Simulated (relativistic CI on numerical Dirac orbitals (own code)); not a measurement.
```
atom Ir  Z=77  charge=3  electrons=74
nucleus A=193  rms_radius_fm=5.4032
hamiltonian dirac-coulomb  breit=on  qed=on  c_scale=1
orbitals kli  potential=per-configuration
slater_scale 0.8
correlation none
mixing on
configurations
  [Xe] 4f14 5d6
  [Kr] 4d10 4f14 5s2 5p5 5d7
end
absorption O2,3 T=80 lorentz=1.5 gauss=0.3
crystal_field Td 10Dq=-10950
```

Multiplet model: relativistic Dirac–Coulomb–Breit theory, one configuration a step, Slater integrals scaled by 0.8, 80 K, Voigt broadening (Lorentzian 1.5 eV, Gaussian 0.3 eV full widths), computed with a radial Dirac CI code. Dichroism is for the ground state at zero temperature, magnetised by an exchange field of 10 meV on Sz (linear: z less the mean of x and y).

The O₂,₃ X-ray absorption spectrum that results, with the strongest transitions as sticks:

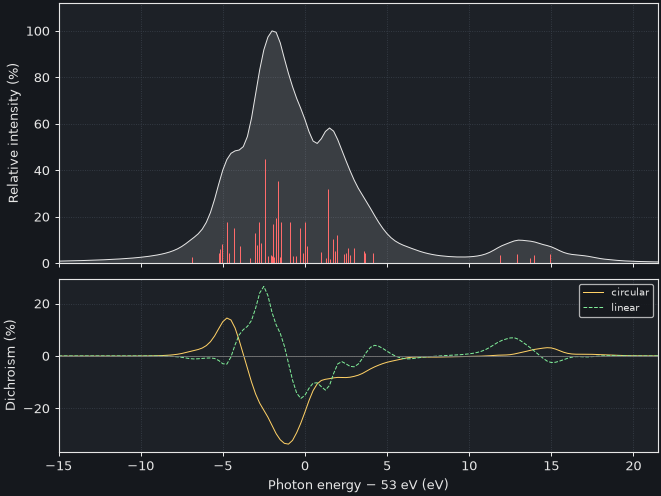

The main maxima lie at 51.1 eV (100), 54.5 eV (58) and 66.1 eV (10), heights in % of the largest; the centroid is at 53.0 eV. The ground state has S = 1.70. The circular dichroism (Δm = −1 less Δm = +1) is largest at 52.0 eV, −34 % of the isotropic maximum. The magnetised ground state has ⟨Lz⟩ = −0.34 and ⟨Sz⟩ = −0.42.

Note: free-ion energies, so absolute edge positions are off by a few eV from solids; core and valence shell share one n, so the strongest features autoionise and are far broader and can lie several eV off in experiment.
